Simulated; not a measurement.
## Run report: C₄H₁₀S (charge +1), geometry relaxation

C₄H₁₀S, charge +1, multiplicity 2, computed with HF/STO-3G, UHF.

The geometry was optimised with HF/STO-3G. Figures and captions count atoms from 1; the log counts them from 0 in places.

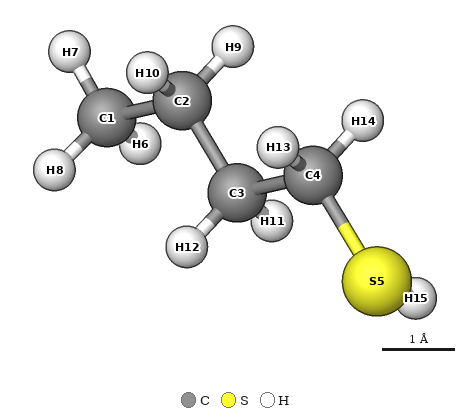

*The input geometry (ball-and-stick view, seen at a tilt; atoms are numbered from 1 in the order of the input).*

Bond lengths as drawn: C–C 1.54 to 1.55 Å, C–H 1.09 Å, C–S 1.80 Å and H–S 1.33 Å.

Results in brief

- outcome: converged
- total energy: −548.427143 hartree
- basis functions: 39
- largest force: 0.004 eV/Å
- ⟨S²⟩: 0.760
- SCF solution under orbital rotations: stable
- hardware: 1 thread of Arm Neoverse V2, 24 GiB of memory available, shared host
- wall time: 9 s
- peak memory: 0.1 GiB

The input
```yaml
crystal:
  periodic: [false, false, false]
  atoms:
    - {symbol: C, position_ang: [-2.200039, 0.033617, 0.148913]}
    - {symbol: C, position_ang: [-0.852035, 0.014725, -0.597793]}
    - {symbol: C, position_ang: [0.354444, 0.097076, 0.364837]}
    - {symbol: C, position_ang: [1.705058, 0.072212, -0.389416]}
    - {symbol: S, position_ang: [3.150448, 0.220015, 0.679105]}
    - {symbol: H, position_ang: [-2.273910, -0.808314, 0.830898]}
    - {symbol: H, position_ang: [-3.026128, -0.024335, -0.553687]}
    - {symbol: H, position_ang: [-2.307348, 0.947594, 0.725536]}
    - {symbol: H, position_ang: [-0.779894, -0.897353, -1.187590]}
    - {symbol: H, position_ang: [-0.813988, 0.850993, -1.293505]}
    - {symbol: H, position_ang: [0.312751, -0.737933, 1.062484]}
    - {symbol: H, position_ang: [0.285648, 1.010331, 0.953007]}
    - {symbol: H, position_ang: [1.738380, 0.908669, -1.083632]}
    - {symbol: H, position_ang: [1.762716, -0.836285, -0.987336]}
    - {symbol: H, position_ang: [2.921798, -0.901513, 1.357479]}
basis:
  gaussian: {orbitals: STO-3G}
total_charge: 1
magnetization: {spin_polarized: true, initial_magnetization: 1}
hamiltonian: {xc: hf}
relax: {}
```

Launched with:
```bash
dft run input.yaml --threads 1 --pin off --max-ram 3480MiB --events-out events.jsonl --progress --plain --runs-dir runs
```

What the program printed
```
The last accepted step is kept in runs//last_step.txt (removed where the run ends without a failure and the disk answers)
Functional definition: HF
  name "HF"
  exchange = exact_x
  correlation = 0
568 factors; integrals over basis functions are off by at most 1.4e-5 eV
mean field evaluation 1: about -14921.9588 eV, gradient 1.1e1 eV
mean field evaluation 2: about -14922.1811 eV, gradient 1.1e1 eV
mean field evaluation 4: about -14923.3388 eV, gradient 1.1e0 eV
mean field evaluation 8: about -14923.3584 eV, gradient 1.2e-2 eV
mean field -14923.35837858 eV, -548.4233049972 hartree, gradient 2.9e-5 eV, S^2 0.758162; 0 other end points of the search recorded, 0 dependent functions left out
the calculation of the forces begins
reference -14923.35837858 eV, -548.4233049972 hartree; 25, 24 occupied and 14, 15 virtual orbitals, 568 factors
relax step   1: F+E_penalty+E_count = -14923.35837858 eV  Δ(F+E_penalty+E_count) = +0.000e0 eV  max|allowed force component| = 1.556e0 eV/Å  Δτ_max = 0.0000 Å  (33 SCF iters, accepted)
these checks for a lower state are left out or cut short: starts, cluster_reference, orbital_swaps, neighbouring_geometries, increment
568 factors; integrals over basis functions are off by at most 1.5e-5 eV
mean field evaluation 16: about -14923.4295 eV, gradient 1.1e-5 eV
mean field -14923.42949863 eV, -548.4259186109 hartree, gradient 1.1e-5 eV, S^2 0.758894; 0 other end points of the search recorded, 0 dependent functions left out
the calculation of the forces begins
reference -14923.42949863 eV, -548.4259186109 hartree; 25, 24 occupied and 14, 15 virtual orbitals, 568 factors
relax step   2: F+E_penalty+E_count = -14923.42949863 eV  Δ(F+E_penalty+E_count) = -7.112e-2 eV  max|allowed force component| = 8.733e-1 eV/Å  Δτ_max = 0.0747 Å  (30 SCF iters, accepted)
these checks for a lower state are left out or cut short: starts, cluster_reference, orbital_swaps, neighbouring_geometries, increment
568 factors; integrals over basis functions are off by at most 1.5e-5 eV
mean field -14923.46123680 eV, -548.4270849670 hartree, gradient 2.7e-5 eV, S^2 0.759515; 0 other end points of the search recorded, 0 dependent functions left out
the calculation of the forces begins
reference -14923.46123680 eV, -548.4270849670 hartree; 25, 24 occupied and 14, 15 virtual orbitals, 568 factors
relax step   3: F+E_penalty+E_count = -14923.46123680 eV  Δ(F+E_penalty+E_count) = -3.174e-2 eV  max|allowed force component| = 2.683e-1 eV/Å  Δτ_max = 0.0452 Å  (31 SCF iters, accepted)
these checks for a lower state are left out or cut short: starts, cluster_reference, orbital_swaps, neighbouring_geometries, increment
568 factors; integrals over basis functions are off by at most 1.5e-5 eV
mean field -14923.46244531 eV, -548.4271293792 hartree, gradient 2.2e-5 eV, S^2 0.759679; 0 other end points of the search recorded, 0 dependent functions left out
the calculation of the forces begins
reference -14923.46244531 eV, -548.4271293792 hartree; 25, 24 occupied and 14, 15 virtual orbitals, 568 factors
relax step   4: F+E_penalty+E_count = -14923.46244531 eV  Δ(F+E_penalty+E_count) = -1.209e-3 eV  max|allowed force component| = 1.040e-1 eV/Å  Δτ_max = 0.0071 Å  (31 SCF iters, accepted)
these checks for a lower state are left out or cut short: starts, cluster_reference, orbital_swaps, neighbouring_geometries, increment
568 factors; integrals over basis functions are off by at most 1.5e-5 eV
mean field evaluation 32: about -14923.2551 eV, gradient 2.0e-1 eV
mean field -14923.46267078 eV, -548.4271376648 hartree, gradient 2.2e-5 eV, S^2 0.759724; 0 other end points of the search recorded, 0 dependent functions left out
the calculation of the forces begins
reference -14923.46267078 eV, -548.4271376648 hartree; 25, 24 occupied and 14, 15 virtual orbitals, 568 factors
relax step   5: F+E_penalty+E_count = -14923.46267078 eV  Δ(F+E_penalty+E_count) = -2.255e-4 eV  max|allowed force component| = 2.996e-2 eV/Å  Δτ_max = 0.0102 Å  (31 SCF iters, accepted)
these checks for a lower state are left out or cut short: starts, cluster_reference, orbital_swaps, neighbouring_geometries, increment
568 factors; integrals over basis functions are off by at most 1.5e-5 eV
mean field -14923.46275394 eV, -548.4271407211 hartree, gradient 2.3e-5 eV, S^2 0.759722; 0 other end points of the search recorded, 0 dependent functions left out
the calculation of the forces begins
reference -14923.46275394 eV, -548.4271407211 hartree; 25, 24 occupied and 14, 15 virtual orbitals, 568 factors
relax step   6: F+E_penalty+E_count = -14923.46275394 eV  Δ(F+E_penalty+E_count) = -8.317e-5 eV  max|allowed force component| = 1.109e-2 eV/Å  Δτ_max = 0.0131 Å  (32 SCF iters, accepted)
these checks for a lower state are left out or cut short: starts, cluster_reference, orbital_swaps, neighbouring_geometries, increment
568 factors; integrals over basis functions are off by at most 1.5e-5 eV
mean field -14923.46281088 eV, -548.4271428134 hartree, gradient 2.5e-5 eV, S^2 0.759723; 0 other end points of the search recorded, 0 dependent functions left out
the calculation of the forces begins
reference -14923.46281088 eV, -548.4271428134 hartree; 25, 24 occupied and 14, 15 virtual orbitals, 568 factors
relax step   7: F+E_penalty+E_count = -14923.46281088 eV  Δ(F+E_penalty+E_count) = -5.694e-5 eV  max|allowed force component| = 1.507e-2 eV/Å  Δτ_max = 0.0185 Å  (31 SCF iters, accepted)
these checks for a lower state are left out or cut short: starts, cluster_reference, orbital_swaps, neighbouring_geometries, increment
568 factors; integrals over basis functions are off by at most 1.5e-5 eV
mean field -14923.46282282 eV, -548.4271432521 hartree, gradient 2.2e-5 eV, S^2 0.759715; 0 other end points of the search recorded, 0 dependent functions left out
the calculation of the forces begins
reference -14923.46282282 eV, -548.4271432521 hartree; 25, 24 occupied and 14, 15 virtual orbitals, 568 factors
relax step   8: F+E_penalty+E_count = -14923.46282282 eV  Δ(F+E_penalty+E_count) = -1.194e-5 eV  max|allowed force component| = 2.760e-3 eV/Å  Δτ_max = 0.0054 Å  (31 SCF iters, accepted)
568 factors; integrals over basis functions are off by at most 1.5e-5 eV
mean field evaluation 64: about -14923.4628 eV, gradient 1.4e-4 eV
```

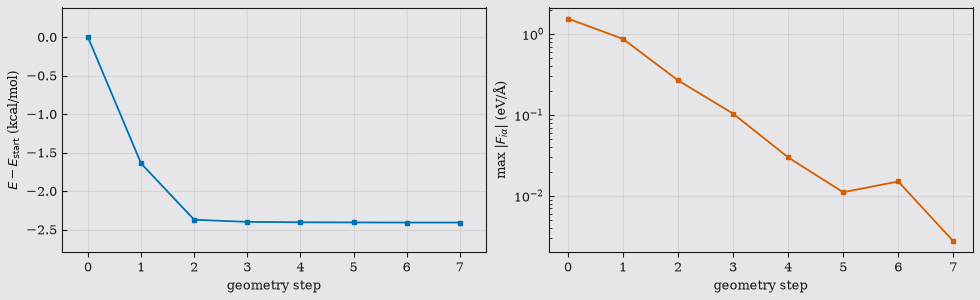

*Progress of the relaxation, step by step (the first geometry is step 0 here and step 1 in the log).*

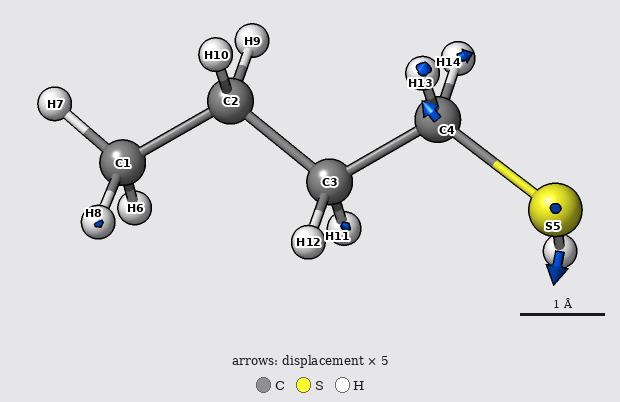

*The starting structure with the displacements as blue arrows, magnified 5 times (ball-and-stick view, seen at a tilt). The two geometries are laid on each other by the best rigid fit.*

The atom that moves furthest after the best rigid fit is H15 (0.086 Å). Largest moves by element: H 0.086 Å, C 0.061 Å, S 0.022 Å. Among the contacts that change: C4–S5 1.804 → 1.853 Å, S5–H15 1.331 → 1.358 Å. Among the angles that change: S5–C4–H14 110.6° → 105.6°, C3–C4–H13 109.0° → 112.3°, C4–S5–H15 95.5° → 98.3°. After 7 geometry steps the energy has fallen by 2.41 kcal/mol. The largest force component goes from 1.6 to 0.0028 eV/Å. (Atoms are counted from 1 in the order of the input.)

```
mean field -14923.46282282 eV, -548.4271432521 hartree, gradient 2.5e-5 eV, S^2 0.759715; 1 other end points of the search recorded, 0 dependent functions left out
the calculation of the forces begins
reference -14923.46282282 eV, -548.4271432521 hartree; 25, 24 occupied and 14, 15 virtual orbitals, 568 factors
Total energy: -14923.46282282 eV, -548.4271432521 hartree
Atom 0 at    -2.197734     0.032161     0.160025 Å, force    -0.000638     0.000513    -0.000444 eV/Å
Atom 1 at    -0.860089     0.019272    -0.604387 Å, force     0.001188    -0.001861     0.000687 eV/Å
Atom 2 at     0.344081     0.095198     0.366723 Å, force    -0.001778    -0.000744     0.001708 eV/Å
Atom 3 at     1.667880     0.078272    -0.437795 Å, force     0.002760     0.002309     0.001409 eV/Å
Atom 4 at     3.147841     0.200318     0.670570 Å, force    -0.000910    -0.001877    -0.000417 eV/Å
Atom 5 at    -2.265592    -0.817293     0.833168 Å, force     0.000650     0.000252    -0.000218 eV/Å
Atom 6 at    -3.022140    -0.021488    -0.544328 Å, force    -0.000046     0.000238     0.000026 eV/Å
Atom 7 at    -2.300919     0.944128     0.740469 Å, force    -0.000422     0.000128     0.000431 eV/Å
Atom 8 at    -0.782636    -0.890579    -1.197085 Å, force     0.000509    -0.000563    -0.001080 eV/Å
Atom 9 at    -0.818471     0.864731    -1.288806 Å, force    -0.000436    -0.000058     0.000338 eV/Å
Atom 10 at     0.322723    -0.752678     1.050182 Å, force    -0.001493    -0.000325    -0.000917 eV/Å
Atom 11 at     0.288117     1.010145     0.954728 Å, force     0.001550     0.000746     0.000315 eV/Å
Atom 12 at     1.751827     0.928261    -1.115590 Å, force    -0.000407     0.000054    -0.001503 eV/Å
Atom 13 at     1.798137    -0.850016    -0.999560 Å, force    -0.000716    -0.000135    -0.000069 eV/Å
Atom 14 at     2.904876    -0.890931     1.440986 Å, force     0.000187     0.001322    -0.000267 eV/Å
Dipole moment:     1.406557    -0.188218     0.274213 e Å
```

Trajectory as extended XYZ (Å, eV, eV/Å), 8 frames, from step=1 to step=8
```
15
Properties=species:S:1:pos:R:3:forces:R:3 step=1 energy=-14923.35838
C    -2.2000    0.0336    0.1489    0.0766   0.0194   0.2911
C    -0.8520    0.0147   -0.5978    0.0050  -0.0183  -0.5055
C     0.3544    0.0971    0.3648   -0.1671  -0.0025   0.9505
C     1.7051    0.0722   -0.3894   -1.5556   0.4154  -1.5495
S     3.1504    0.2200    0.6791    0.5908   0.5498  -0.0330
H    -2.2739   -0.8083    0.8309    0.0000  -0.0223  -0.0098
H    -3.0261   -0.0243   -0.5537    0.1018  -0.0022  -0.0766
H    -2.3073    0.9476    0.7255   -0.0011   0.0217  -0.0128
H    -0.7799   -0.8974   -1.1876    0.0454  -0.0306   0.0109
H    -0.8140    0.8510   -1.2935    0.0411   0.0316   0.0071
H     0.3128   -0.7379    1.0625    0.0308  -0.0680   0.0052
H     0.2856    1.0103    0.9530    0.0125   0.0728  -0.0136
H     1.7384    0.9087   -1.0836    0.2432   0.1517   0.0172
H     1.7627   -0.8363   -0.9873    0.5208  -0.2640   0.1982
H     2.9218   -0.9015    1.3575    0.0559  -0.8544   0.7205
15
Properties=species:S:1:pos:R:3:forces:R:3 step=2 energy=-14923.42950
C    -2.1795    0.0314    0.1602   -0.1777  -0.0219  -0.2349
C    -0.8449    0.0171   -0.6090   -0.2105   0.0154   0.3656
C     0.3373    0.1044    0.3846    0.1087   0.0128  -0.5258
C     1.6541    0.0905   -0.4409   -0.4153  -0.4918   0.0893
S     3.0982    0.1925    0.6712    0.8733   0.3882   0.2996
H    -2.2488   -0.8152    0.8372    0.0281   0.0101  -0.0227
H    -2.9986   -0.0282   -0.5498   -0.0752   0.0019   0.0678
H    -2.2883    0.9465    0.7351    0.0289  -0.0098  -0.0218
H    -0.7598   -0.8969   -1.1949    0.0009   0.0133   0.0403
H    -0.8016    0.8592   -1.2980    0.0027  -0.0069   0.0402
H     0.3156   -0.7405    1.0732    0.0384   0.0100  -0.0801
H     0.2724    1.0227    0.9671    0.0305  -0.0016  -0.0473
H     1.7280    0.9329   -1.1291    0.0645   0.0557   0.1096
H     1.7784   -0.8437   -0.9984   -0.1120   0.1041   0.0147
H     2.9156   -0.9232    1.4210   -0.1854  -0.0796  -0.0944
15
Properties=species:S:1:pos:R:3:forces:R:3 step=3 energy=-14923.46124
C    -2.1986    0.0325    0.1561   -0.0072  -0.0015  -0.0102
C    -0.8577    0.0169   -0.6029   -0.0311  -0.0023  -0.0019
C     0.3402    0.1018    0.3734    0.1065   0.0094  -0.0159
C     1.6694    0.0840   -0.4296   -0.2683  -0.0982  -0.0552
S     3.1411    0.2047    0.6791    0.1097   0.0242   0.0423
H    -2.2678   -0.8128    0.8344    0.0013   0.0018  -0.0030
H    -3.0198   -0.0270   -0.5515   -0.0027   0.0001   0.0036
H    -2.3057    0.9480    0.7303    0.0009  -0.0016  -0.0026
H    -0.7758   -0.8967   -1.1892   -0.0019   0.0013   0.0042
H    -0.8148    0.8577   -1.2931   -0.0007   0.0007   0.0045
H     0.3181   -0.7418    1.0624    0.0089   0.0002  -0.0171
H     0.2793    1.0197    0.9567    0.0092   0.0021  -0.0110
H     1.7460    0.9297   -1.1129    0.0496   0.0397   0.0340
H     1.7888   -0.8453   -0.9932    0.0469   0.0172   0.0421
H     2.9353   -0.9219    1.4091   -0.0210   0.0071  -0.0138
15
Properties=species:S:1:pos:R:3:forces:R:3 step=4 energy=-14923.46244
C    -2.2004    0.0327    0.1568    0.0060   0.0003   0.0030
C    -0.8598    0.0168   -0.6026   -0.0132  -0.0010  -0.0127
C     0.3408    0.1004    0.3715    0.0769  -0.0001  -0.0134
C     1.6684    0.0824   -0.4318   -0.1040  -0.0136  -0.0020
S     3.1441    0.2055    0.6789    0.0140  -0.0303   0.0254
H    -2.2694   -0.8126    0.8350   -0.0013   0.0005   0.0004
H    -3.0222   -0.0264   -0.5501    0.0008  -0.0001  -0.0006
H    -2.3067    0.9482    0.7311   -0.0016  -0.0006   0.0006
H    -0.7791   -0.8966   -1.1893   -0.0008   0.0003  -0.0002
H    -0.8171    0.8579   -1.2922   -0.0006   0.0005   0.0000
H     0.3203   -0.7442    1.0591   -0.0018   0.0007  -0.0041
H     0.2823    1.0182    0.9550    0.0013  -0.0010  -0.0036
H     1.7512    0.9316   -1.1106    0.0057   0.0062   0.0054
H     1.7954   -0.8465   -0.9935    0.0149   0.0100   0.0125
H     2.9301   -0.9180    1.4120    0.0036   0.0282  -0.0108
15
Properties=species:S:1:pos:R:3:forces:R:3 step=5 energy=-14923.46267
C    -2.2000    0.0329    0.1578    0.0041   0.0003   0.0021
C    -0.8604    0.0168   -0.6032   -0.0043   0.0008  -0.0041
C     0.3418    0.0988    0.3697    0.0300  -0.0022  -0.0075
C     1.6674    0.0816   -0.4337   -0.0170   0.0065   0.0178
S     3.1446    0.2045    0.6785   -0.0060  -0.0136  -0.0014
H    -2.2687   -0.8128    0.8356   -0.0005  -0.0002   0.0006
H    -3.0226   -0.0254   -0.5483    0.0004  -0.0001  -0.0005
H    -2.3053    0.9481    0.7328   -0.0006  -0.0002   0.0007
H    -0.7809   -0.8961   -1.1909    0.0001  -0.0001  -0.0008
H    -0.8179    0.8586   -1.2920    0.0000   0.0003  -0.0006
H     0.3216   -0.7467    1.0561   -0.0045   0.0006   0.0003
H     0.2843    1.0160    0.9541   -0.0035  -0.0017   0.0004
H     1.7518    0.9323   -1.1106   -0.0007  -0.0028  -0.0019
H     1.7978   -0.8467   -0.9952    0.0027   0.0010  -0.0028
H     2.9245   -0.9125    1.4187   -0.0001   0.0115  -0.0022
15
Properties=species:S:1:pos:R:3:forces:R:3 step=6 energy=-14923.46275
C    -2.1989    0.0329    0.1588    0.0003  -0.0001   0.0001
C    -0.8602    0.0171   -0.6038    0.0001   0.0014   0.0009
C     0.3429    0.0972    0.3683   -0.0018  -0.0018  -0.0020
C     1.6673    0.0808   -0.4353    0.0095   0.0101   0.0111
S     3.1451    0.2030    0.6764   -0.0031  -0.0048  -0.0056
H    -2.2673   -0.8135    0.8356    0.0002  -0.0003   0.0000
H    -3.0223   -0.0242   -0.5465   -0.0001  -0.0001   0.0002
H    -2.3033    0.9474    0.7350    0.0002  -0.0001   0.0001
H    -0.7818   -0.8951   -1.1928    0.0002   0.0001  -0.0005
H    -0.8180    0.8599   -1.2915    0.0001   0.0000  -0.0002
H     0.3221   -0.7492    1.0536   -0.0012  -0.0001   0.0007
H     0.2856    1.0135    0.9541   -0.0019  -0.0008   0.0012
H     1.7517    0.9321   -1.1115   -0.0019  -0.0035  -0.0035
H     1.7984   -0.8469   -0.9974   -0.0002  -0.0023  -0.0049
H     2.9166   -0.9055    1.4263   -0.0004   0.0025   0.0025
15
Properties=species:S:1:pos:R:3:forces:R:3 step=7 energy=-14923.46281
C    -2.1978    0.0327    0.1599   -0.0012  -0.0004  -0.0002
C    -0.8601    0.0180   -0.6044    0.0034   0.0011   0.0017
C     0.3440    0.0953    0.3669   -0.0151  -0.0007   0.0012
C     1.6677    0.0796   -0.4373    0.0129   0.0033   0.0047
S     3.1471    0.2004    0.6723   -0.0023  -0.0039  -0.0016
H    -2.2657   -0.8152    0.8350    0.0002  -0.0001  -0.0004
H    -3.0222   -0.0225   -0.5444    0.0001   0.0000   0.0002
H    -2.3010    0.9460    0.7383    0.0003  -0.0002  -0.0003
H    -0.7827   -0.8929   -1.1955    0.0000   0.0004  -0.0001
H    -0.8182    0.8623   -1.2903    0.0000  -0.0002   0.0002
H     0.3228   -0.7525    1.0504    0.0019  -0.0007   0.0003
H     0.2872    1.0103    0.9547    0.0008   0.0003   0.0008
H     1.7517    0.9308   -1.1137    0.0002  -0.0010  -0.0016
H     1.7986   -0.8477   -1.0003   -0.0013  -0.0024  -0.0025
H     2.9066   -0.8950    1.4378    0.0000   0.0043  -0.0024
15
Properties=species:S:1:pos:R:3:forces:R:3 step=8 energy=-14923.46282
C    -2.1977    0.0322    0.1600   -0.0006   0.0005  -0.0004
C    -0.8601    0.0193   -0.6044    0.0012  -0.0019   0.0007
C     0.3441    0.0952    0.3667   -0.0018  -0.0007   0.0017
C     1.6679    0.0783   -0.4378    0.0028   0.0023   0.0014
S     3.1478    0.2003    0.6706   -0.0009  -0.0019  -0.0004
H    -2.2656   -0.8173    0.8332    0.0006   0.0003  -0.0002
H    -3.0221   -0.0215   -0.5443    0.0000   0.0002   0.0000
H    -2.3009    0.9441    0.7405   -0.0004   0.0001   0.0004
H    -0.7826   -0.8906   -1.1971    0.0005  -0.0006  -0.0011
H    -0.8185    0.8647   -1.2888   -0.0004  -0.0001   0.0003
H     0.3227   -0.7527    1.0502   -0.0015  -0.0003  -0.0009
H     0.2881    1.0101    0.9547    0.0016   0.0007   0.0003
H     1.7518    0.9283   -1.1156   -0.0004   0.0001  -0.0015
H     1.7981   -0.8500   -0.9996   -0.0007  -0.0001  -0.0001
H     2.9049   -0.8909    1.4410    0.0002   0.0013  -0.0003
```

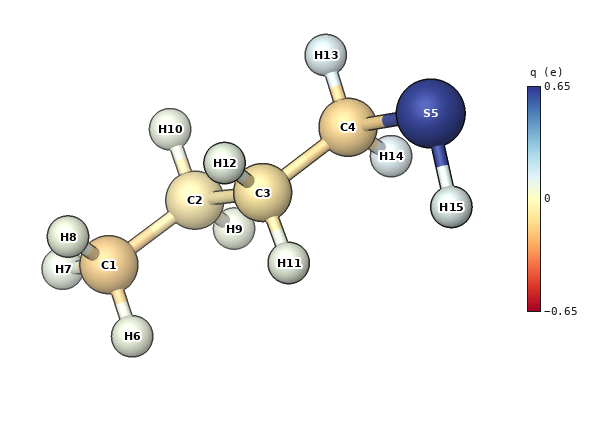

*Mulliken charges, as the colour of each atom (ball-and-stick view, seen at a tilt; atoms are numbered from 1 in the order of the input).*

By element: C −0.18 to −0.09, S +0.62 and H +0.07 to +0.14 e.
